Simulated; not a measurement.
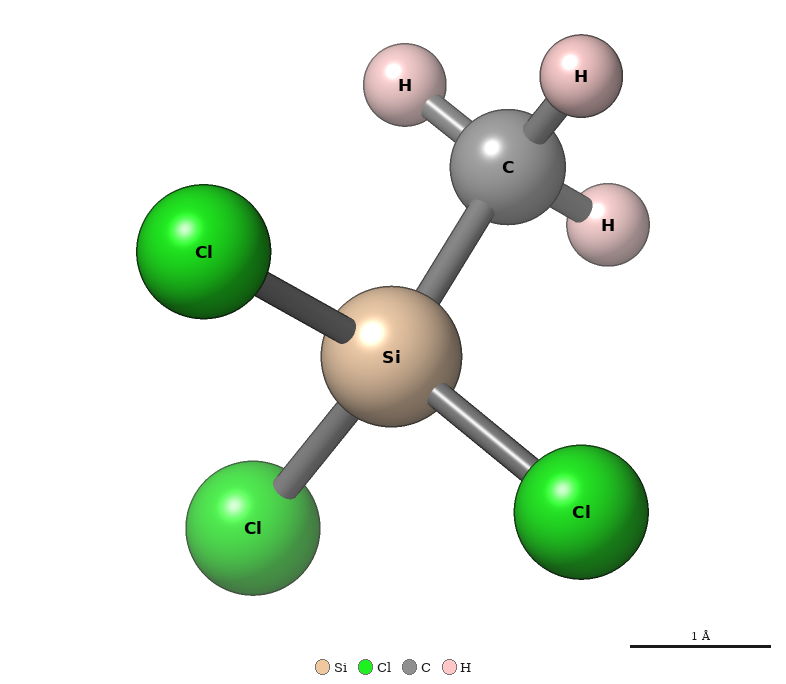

Atoms fade into the background with distance from the viewer. Computed geometry: PBE0-D4/def2-TZVP optimisation. Masses are those of the most abundant isotopes; constants are for the rigid equilibrium geometry.

**What kind of rotor is it, and what are its rotational constants in cm⁻¹?**

An oblate symmetric top (C3v): A = B = 0.0586, C = 0.0438 cm⁻¹.

Run time: the PBE0-D4/def2-TZVP relaxation behind this (8 atoms in its input) needed 26 s of wall time on 8 threads of AMD EPYC. The host was shared with other jobs. The program was a development build.
